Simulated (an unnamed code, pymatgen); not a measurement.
## What does BaCr2H2 look like in a diffractometer?

Space group P-3m1 (no. 164), a = 3.8782 Å, c = 5.8763 Å.

| site | atom | x | y | z |
| --- | --- | --- | --- | --- |
| 1a | Ba | 0 | 0 | 0 |
| 2d | Cr | 2/3 | 1/3 | 0.5249 |
| 2d | H | 2/3 | 1/3 | 0.8032 |

A made-up structure: cell and coordinates come from a PBE relaxation of a made-up starting structure.

Predict the lines for Mo Kα (mean) X-rays, λ = 0.71073 Å, 1° to 30° (lines of intensity 0.1 or more), with no thermal factor.

```
2θ (°)   d (Å)      I  hkl
 6.934  5.8763    1.2  001
12.147  3.3587   11.5  100
13.894  2.9381   26.7  002
14.000  2.9160  100.0  101
18.495  2.2114   10.3  102
20.905  1.9588    0.2  003
21.120  1.9391   27.4  110
22.254  1.8414    0.7  111
24.247  1.6920   21.7  013
24.434  1.6793    2.0  200
25.368  1.6184   29.4  112
25.428  1.6147   18.9  201
27.997  1.4691    3.2  004
28.215  1.4580    3.3  022
29.888  1.3781    0.7  113
```

The strongest lines are 101 at 14.00°, 112 at 25.37° and 110 at 21.12°. These are simulated lines (pymatgen; kinematic powder X-ray diffraction, neutral independent atoms without anomalous dispersion, Lorentz-polarisation factor of an unpolarised beam without monochromator). In this Laue class inequivalent planes fall at the same angle; a line is named by one strong member, which may differ between radiations.

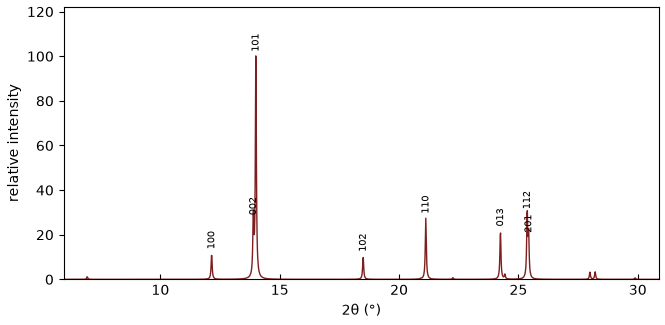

The lines, drawn with a common width; the strongest carry their indices.

Predict the lines for neutrons of λ = 1.909 Å, 10° to 90° (lines of intensity 2 or more), with no thermal factor.

```csv
2θ (°),d (Å),I,hkl
18.696,5.8763,10.9,001
33.021,3.3587,14.1,100
37.915,2.9381,43.4,002
38.214,2.9160,100.0,101
51.142,2.2114,18.0,012
58.975,1.9391,4.6,110
62.442,1.8414,7.4,111
68.682,1.6920,20.7,013
69.275,1.6793,4.1,200
72.282,1.6184,92.6,112
72.475,1.6147,35.9,021
81.043,1.4691,3.6,004
81.790,1.4580,9.4,202
87.679,1.3781,5.6,113
```

The strongest lines are 101 at 38.21°, 112 at 72.28° and 002 at 37.91°. Calculated with pymatgen: kinematic powder neutron diffraction, constant wavelength, bound coherent scattering lengths of natural elements, Lorentz factor 1/(sin² θ cos θ), nuclear scattering alone. In this Laue class inequivalent planes fall at the same angle; a line is named by one strong member, which may differ between radiations.

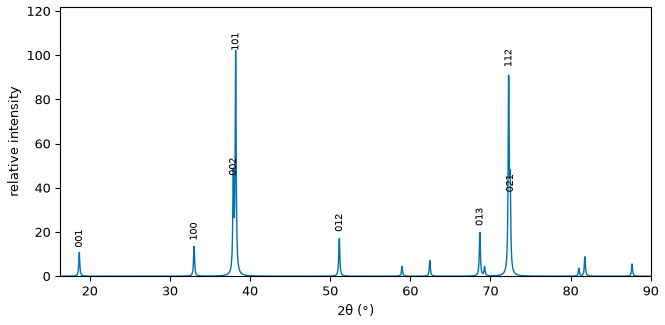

The lines, drawn with a common width; the strongest carry their indices.

Scattering powers: Ba Z = 56, b = 5.07 fm, Cr Z = 24, b = 3.635 fm and H Z = 1, b = -3.739 fm. H scatters neutrons with a negative length.

Natural hydrogen adds a large incoherent background, which is why such samples are usually deuterated.

Run times and hardware (BaCr2H2), all on 4 threads of Arm Neoverse V2, shared host:

| program | run | level | atoms | k-mesh | cutoff | wall time |
| --- | --- | --- | --- | --- | --- | --- |
| pymatgen | X-ray powder pattern | – | – | – | – | 1.4 s |
| pymatgen | neutron powder pattern | – | – | – | – | 1.3 s |
| unnamed code | cell relaxation | PBE, spin-polarised | 5 | 7×7×6 | 420 eV | 44 s |

[Logs are printed without paths, hosts, clocks, repeated set-up lines and the standing remarks that a program may print on its own settings, such as how far it seeks lower states.]

[A formula made up here can match a known compound.]
